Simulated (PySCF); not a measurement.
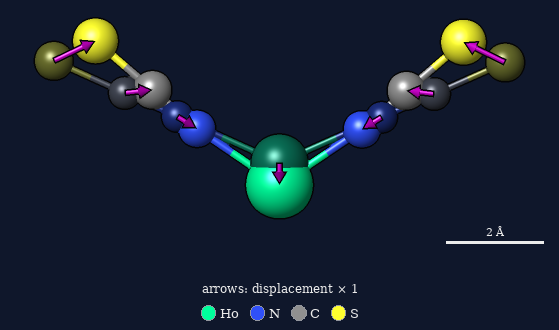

This is a relaxation of HoC₂N₂S₂ (charge +1). The starting structure is drawn faded, the final one solid; purple arrows show the displacements, at their true length. The two geometries are superimposed by the best rigid fit.

The picture is a ball-and-stick view, seen face on.

Computed with RKS PBE0, Ho lcecp-1-SVP with ECP56, N def2-SVP, C def2-SVP, S def2-SVP; non-relativistic Hamiltonian with scalar-relativistic core potentials; density fitting (PySCF 2.14.0). Set-up: symmetry kept (C2v).

Atoms of which element are displaced furthest, and by how much?

Sulfur: up to 0.96 Å, against 0.58 Å for carbon.

What happened in the run?

The largest moves after the best rigid fit, 0.96 Å, are those of S atoms. By element the largest moves are S 0.96 Å, C 0.58 Å, N 0.48 Å, Ho 0.46 Å. Some distances before and after: Ho–N 2.320 → 2.063 Å, C–S 1.610 → 1.554 Å, C–N 1.190 → 1.221 Å. Among the angles between lasting bonds that change: N–Ho–N 131.8° → 111.8°, Ho–N–C 180.0° → 173.0°. Over 15 geometry steps the energy falls by 114.3 kJ/mol. The largest force component goes from 4.7 to 0.009 eV/Å. The run took 87 s on 2 threads of Arm Neoverse V2 (shared host), peak memory 0.96 GiB.
